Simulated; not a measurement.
## C3H8OSi: a changed input and its effect

System: C3H8OSi.
Method of the first run: RKS PBE-D4/def2-TZVPP.

The geometry comes from this level: PBE0-D4/def2-TZVP. Text and figures count atoms from 1; the logs count them from 0 in places.

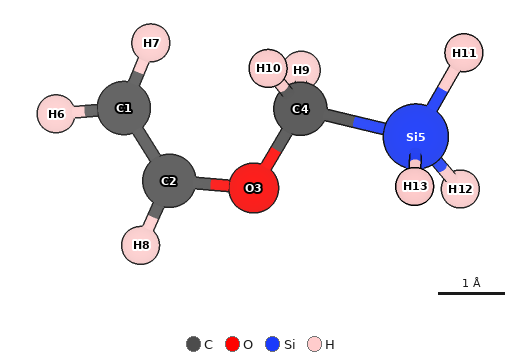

**Figure 1.** The structure (ball-and-stick view, seen at a tilt; atoms are numbered from 1 in the order of the input). Bond lengths as drawn: C–C 1.33 Å, C–H 1.08 to 1.10 Å, C–O 1.35 to 1.42 Å, C–Si 1.89 Å and H–Si 1.48 to 1.49 Å.

The input, the first run:
```yaml
crystal:
  periodic: [false, false, false]
  atoms:
    - {symbol: C, position_ang: [-1.840162, 1.478095, 0.044917]}
    - {symbol: C, position_ang: [-1.740342, 0.188344, 0.348405]}
    - {symbol: O, position_ang: [-0.643983, -0.593086, 0.296039]}
    - {symbol: C, position_ang: [0.557737, 0.021603, -0.133209]}
    - {symbol: Si, position_ang: [1.931990, -1.273006, -0.114738]}
    - {symbol: H, position_ang: [-2.802510, 1.960415, 0.142619]}
    - {symbol: H, position_ang: [-1.007803, 2.077529, -0.296710]}
    - {symbol: H, position_ang: [-2.592831, -0.389611, 0.689148]}
    - {symbol: H, position_ang: [0.435724, 0.435317, -1.143605]}
    - {symbol: H, position_ang: [0.814676, 0.860870, 0.527547]}
    - {symbol: H, position_ang: [3.184483, -0.611118, -0.567895]}
    - {symbol: H, position_ang: [1.601237, -2.388220, -1.037192]}
    - {symbol: H, position_ang: [2.122284, -1.801833, 1.259373]}
basis:
  gaussian: {orbitals: def2-TZVPP}
hamiltonian: {xc: pbe, dispersion: d4}
output: {forces: true, orbitals: {seedname: orbitals}}
```

Command:
```bash
dft run in.yaml --threads 4 --pin off --events-out ev --progress --plain --max-ram 10444MiB
```

Hardware: 4 threads of Arm Neoverse V2, 23 GiB of memory available, shared host.

Output (the first run):
```
Functional definition: PBE
  parameter kappa = 0.804
  parameter beta = 0.06672455060314922
  exchange = pbe_x(kappa = kappa, mu = beta*pi^2/3)
  correlation = pbe_c(beta = beta)
1451 factors; their error is unknown
mean field evaluation 1: about -13144.8408 eV, gradient 7.0e1 eV
mean field evaluation 2: about -13130.6096 eV, gradient 9.8e1 eV
mean field evaluation 4: about -13156.2354 eV, gradient 1.0e1 eV
mean field evaluation 8: about -13156.4355 eV, gradient 3.1e-1 eV
mean field evaluation 16: about -13156.3970 eV, gradient 5.7e-4 eV
mean field -13156.39698951 eV, -483.4886716383 hartree, gradient 1.8e-5 eV, S^2 0.000000; 0 other end points of the search recorded, 0 dependent functions left out
the calculation of the forces begins
reference -13156.39703835 eV, -483.4886734333 hartree; 24, 24 occupied and 254, 254 virtual orbitals, 1451 factors
Total energy: -13156.64699991 eV, -483.4978593512 hartree
Atom 0 at    -1.840162     1.478095     0.044917 Å, force    -0.044439     0.421185    -0.096466 eV/Å
Atom 1 at    -1.740342     0.188344     0.348405 Å, force    -0.246108    -0.152286     0.094721 eV/Å
Atom 2 at    -0.643983    -0.593086     0.296039 Å, force     0.007317    -0.601840     0.150027 eV/Å
Atom 3 at     0.557737     0.021603    -0.133209 Å, force     0.278622     0.055134    -0.076004 eV/Å
Atom 4 at     1.931990    -1.273006    -0.114738 Å, force     0.047380    -0.030072    -0.002999 eV/Å
Atom 5 at    -2.802510     1.960415     0.142619 Å, force    -0.192383     0.117220     0.014052 eV/Å
Atom 6 at    -1.007803     2.077529    -0.296710 Å, force     0.164146     0.140491    -0.073176 eV/Å
Atom 7 at    -2.592831    -0.389611     0.689148 Å, force    -0.179093    -0.149740     0.078672 eV/Å
Atom 8 at     0.435724     0.435317    -1.143605 Å, force    -0.013672     0.111998    -0.213274 eV/Å
Atom 9 at     0.814676     0.860870     0.527547 Å, force     0.063778     0.197359     0.122762 eV/Å
Atom 10 at     3.184483    -0.611118    -0.567895 Å, force     0.126130     0.064406    -0.045105 eV/Å
Atom 11 at     1.601237    -2.388220    -1.037192 Å, force    -0.032290    -0.116587    -0.092909 eV/Å
Atom 12 at     2.122284    -1.801833     1.259373 Å, force     0.020611    -0.057267     0.139699 eV/Å
Dipole moment:     0.063383     0.124612    -0.046073 e Å
```

For the second run the input was changed thus:
```diff
-hamiltonian: {xc: pbe, dispersion: d4}
+hamiltonian: {xc: {name: wB97M-V}}
```

Predict how the results change.

The total energies belong to different models, so their difference says nothing on which is more stable or more accurate. The largest force goes from 0.620 to 0.350 eV/Å. The HOMO goes from −5.65 to −9.10 eV. The LUMO goes from −0.25 to 2.13 eV. The dipole moment goes from 0.71 to 0.77 D. On the same kind of shared host the second run took about 4.5 times as long.

Output (the second run):
```
Functional definition: wB97M-V
  parameter omega = 0.3/bohr
  parameter cx = 0.15
  parameter cx01 = 1.007
  parameter cx10 = 0.259
  parameter css00 = 0.443
  parameter css04 = -1.437
  parameter css10 = -4.535
  parameter css20 = -3.390
  parameter css43 = 4.278
  parameter cos00 = 1.000
  parameter cos10 = 1.358
  parameter cos20 = 2.924
  parameter cos21 = -8.812
  parameter cos60 = -1.390
  parameter cos61 = 9.142
  parameter b = 6.0
  parameter c = 0.01
  gx(w, u) = 1 - cx + cx01*u + cx10*w
  gss(w, u) = css00 + css04*u^4 + css10*w + css20*w^2 + css43*w^4*u^3
  gos(w, u) = cos00 + cos10*w + (cos20 + cos21*u)*w^2 + (cos60 + cos61*u)*w^6
  exchange = spin_sum(e_x_unif_sr(omega)*gx(b97_w, b97_u_x)) + cx*exact_x_sr(omega) + exact_x_lr(omega)
  correlation = spin_sum(e_c_pw_mod_same_spin*gss(b97_w, b97_u_same))
      + integral(e_c_pw_mod_opposite_spin*gos(b97_w_opposite, b97_u_opposite)) + vv10(b, c)
1454 factors; their error is unknown
364 factors; integrals over basis functions are off by at most 1.1e-5 eV
mean field evaluation 1: about -13160.2628 eV, gradient 4.2e1 eV
mean field evaluation 2: about -13162.2495 eV, gradient 3.1e1 eV
mean field evaluation 4: about -13164.1471 eV, gradient 2.3e0 eV
mean field evaluation 8: about -13164.1722 eV, gradient 5.3e-2 eV
mean field evaluation 16: about -13164.1645 eV, gradient 1.7e-4 eV
mean field -13164.16448392 eV, -483.7741217928 hartree, gradient 5.5e-5 eV, S^2 0.000000; 0 other end points of the search recorded, 0 dependent functions left out
the calculation of the forces begins
reference -13164.16454181 eV, -483.7741239202 hartree; 24, 24 occupied and 254, 254 virtual orbitals, 1454 factors
Total energy: -13164.16454181 eV, -483.7741239202 hartree
Atom 0 at    -1.840162     1.478095     0.044917 Å, force     0.011046     0.034993    -0.011427 eV/Å
Atom 1 at    -1.740342     0.188344     0.348405 Å, force    -0.314706     0.148861     0.034262 eV/Å
Atom 2 at    -0.643983    -0.593086     0.296039 Å, force     0.050645    -0.253897     0.052263 eV/Å
Atom 3 at     0.557737     0.021603    -0.133209 Å, force     0.252003     0.160327    -0.096535 eV/Å
Atom 4 at     1.931990    -1.273006    -0.114738 Å, force     0.085511    -0.090061     0.003666 eV/Å
Atom 5 at    -2.802510     1.960415     0.142619 Å, force     0.069868    -0.049161    -0.003795 eV/Å
Atom 6 at    -1.007803     2.077529    -0.296710 Å, force    -0.057302    -0.051396     0.025890 eV/Å
Atom 7 at    -2.592831    -0.389611     0.689148 Å, force     0.066507     0.058244    -0.029987 eV/Å
Atom 8 at     0.435724     0.435317    -1.143605 Å, force     0.002765    -0.022819     0.082591 eV/Å
Atom 9 at     0.814676     0.860870     0.527547 Å, force    -0.027368    -0.058657    -0.056636 eV/Å
Atom 10 at     3.184483    -0.611118    -0.567895 Å, force    -0.143895    -0.072127     0.051025 eV/Å
Atom 11 at     1.601237    -2.388220    -1.037192 Å, force     0.032522     0.131794     0.107111 eV/Å
Atom 12 at     2.122284    -1.801833     1.259373 Å, force    -0.027595     0.063898    -0.158428 eV/Å
Dipole moment:     0.060367     0.139541    -0.049141 e Å
```

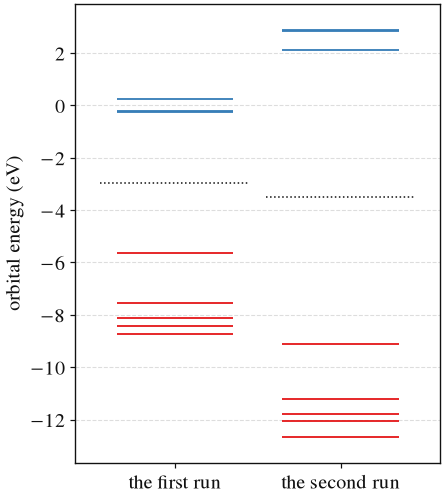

**Figure 2.** The five highest filled and three lowest empty orbital energies of the two runs; the dotted lines part filled from empty levels. The HOMO–LUMO gap is 5.39 eV in the first run and 11.23 eV in the second run.

The two runs side by side:

```tsv
quantity	the first run	the second run
outcome	converged	converged
total energy (hartree)	−483.497859	−483.774124
HOMO (eV)	−5.65	−9.10
LUMO (eV)	−0.25	2.13
dipole moment (D)	0.71	0.77
largest force (eV/Å)	0.620	0.350
basis functions	278	278
wall time (shared host)	2.7 s	12 s
```
